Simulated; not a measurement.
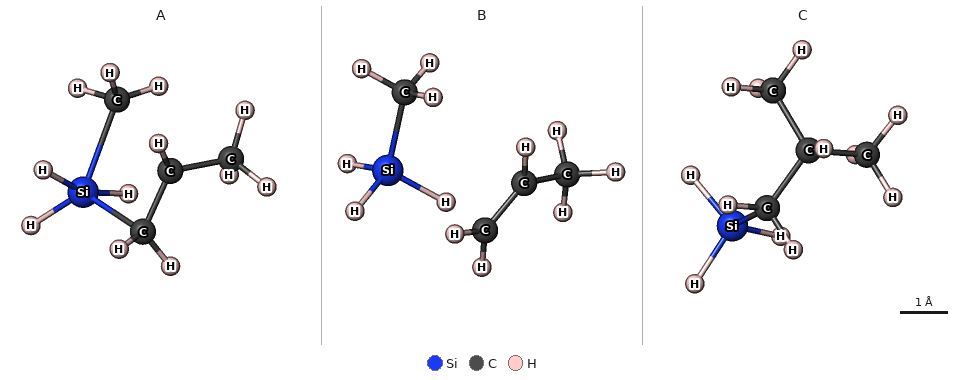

Three geometries of C4H12Si: a saddle point and the two minima that it joins, in shuffled order. A ball-and-stick model, seen at a tilt. Sticks join atoms that are closer than about 1.2 times the sum of their covalent radii (a little more with hydrogen).

Stationary points at PBE0-D4/def2-TZVP, single-point energies with CCSD(T)/CBS, B97M-V, B3LYP-D4 (def2-TZVPP where no basis is named). The energies are electronic, without zero-point or thermal terms, and both ends are the minima reached downhill from the saddle, with any fragments still in contact. CCSD(T)/CBS stands for a frozen-core estimate: MP2 correlation extrapolated from def2-TZVPP and def2-QZVPP, CCSD(T) minus MP2 from the smaller set.

Which frame is the transition state, what reaction does it lead through, and what barrier is to be expected?

Answer. Frame A is the saddle point. Counted by bonded pieces, B holds CH₆Si + C₃H₆ and C holds C₄H₁₂Si. From B over the saddle to C, bonds form: C–Si (3.76 → 1.95 → 1.88 Å), C–C (3.77 → 2.24 → 1.52 Å). A bond breaks: C–Si (1.87 → 2.12 → 3.40 Å). The saddle has one imaginary mode, 515i cm⁻¹. With CCSD(T)/CBS the barrier is 2.97 eV from B and 3.78 eV from C, and C lies 0.82 eV below B.

| level | barrier from B (eV) | barrier from C (eV) | C less B (eV) |
| --- | --- | --- | --- |
| CCSD(T)/CBS | 2.97 | 3.78 | −0.82 |
| B97M-V | 2.76 | 3.54 | −0.77 |
| B3LYP-D4 | 3.01 | 3.70 | −0.69 |

Against CCSD(T)/CBS, B3LYP-D4 comes closest on the barrier from B (+0.04 eV) and B97M-V misses most (−0.20 eV).

Limits of the set-up: the start holds two separate molecules, 2.8 Å apart at their closest, whose relative position is a soft coordinate.

Wall-clock times with 17 atoms in the input, where recorded: B3LYP-D4/def2-TZVPP (3 runs), 2.5 to 2.8 s each; B97M-V/def2-TZVPP (3 runs), 7.5 to 9.5 s each; PBE0-D4/def2-TZVP vibrational analysis (3 runs), 3.2 to 3.6 min each. They ran on 8 threads of Arm Neoverse V1. Launch command: `dft run in.yaml --threads 8 --pin off --events-out ev --progress --plain --max-ram 19148MiB`. The times give a sense of scale, and aren't a controlled comparison. The hosts were shared with other jobs. The program was a development build.
